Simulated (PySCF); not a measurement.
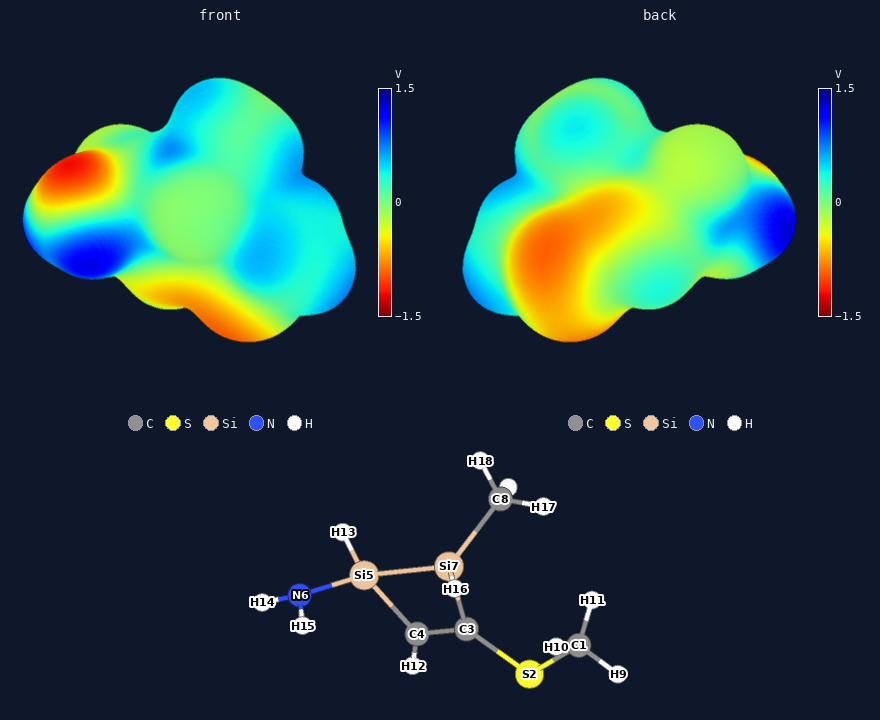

The picture shows: C$_{4}$H$_{11}$NSSi$_{2}$. The electrostatic potential painted on the density surface at 0.001 e/bohr³, seen from the front and from behind; the colour scale runs from red (negative) to blue (positive). The bare structure is drawn below in the same view.

Geometry: GFN2-xTB.

The calculation used PBE0/pcSseg-1, SCF density, gas phase, non-relativistic in PySCF.

```yaml
atoms:
  - { symbol: C, position_ang: [3.0193, -0.0714, 0.2980] }
  - { symbol: S, position_ang: [2.1010, -1.5918, -0.0924] }
  - { symbol: C, position_ang: [0.4527, -1.0054, -0.0916] }
  - { symbol: C, position_ang: [-0.6088, -1.7952, -0.3484] }
  - { symbol: Si, position_ang: [-2.1105, -0.6455, -0.2008] }
  - { symbol: N, position_ang: [-3.2492, -0.8201, 1.0892] }
  - { symbol: Si, position_ang: [-0.2928, 0.7377, 0.2567] }
  - { symbol: C, position_ang: [0.2633, 2.0774, -0.9757] }
  - { symbol: H, position_ang: [4.0572, -0.3600, 0.4331] }
  - { symbol: H, position_ang: [2.6285, 0.3621, 1.2128] }
  - { symbol: H, position_ang: [2.9318, 0.6269, -0.5285] }
  - { symbol: H, position_ang: [-0.5216, -2.8471, -0.5798] }
  - { symbol: H, position_ang: [-2.9679, -0.6063, -1.3904] }
  - { symbol: H, position_ang: [-4.0223, -1.4558, 0.9723] }
  - { symbol: H, position_ang: [-2.9011, -0.8860, 2.0324] }
  - { symbol: H, position_ang: [0.1026, 1.2145, 1.6007] }
  - { symbol: H, position_ang: [1.2613, 2.4505, -0.7626] }
  - { symbol: H, position_ang: [-0.4131, 2.9262, -0.9389] }
  - { symbol: H, position_ang: [0.2598, 1.6984, -1.9935] }
```

Question: Where is the surface potential most negative and most positive?

Answer: The most negative region (about −1.1 V) lies over N6, the most positive (about +1.2 V) over H14 and H15. N6 is a likely acceptor of a hydrogen bond.

Question: What dipole moment does the calculation give?

Answer: Its dipole moment is 1.16 D.

Time and hardware: the PBE0/pcSseg-1 NMR shielding run behind this (19 atoms in its input) took 2.7 min on one thread of Intel Xeon at 2.5 GHz, with a peak memory of 1 GiB. The host was shared with other jobs, which can slow a run.
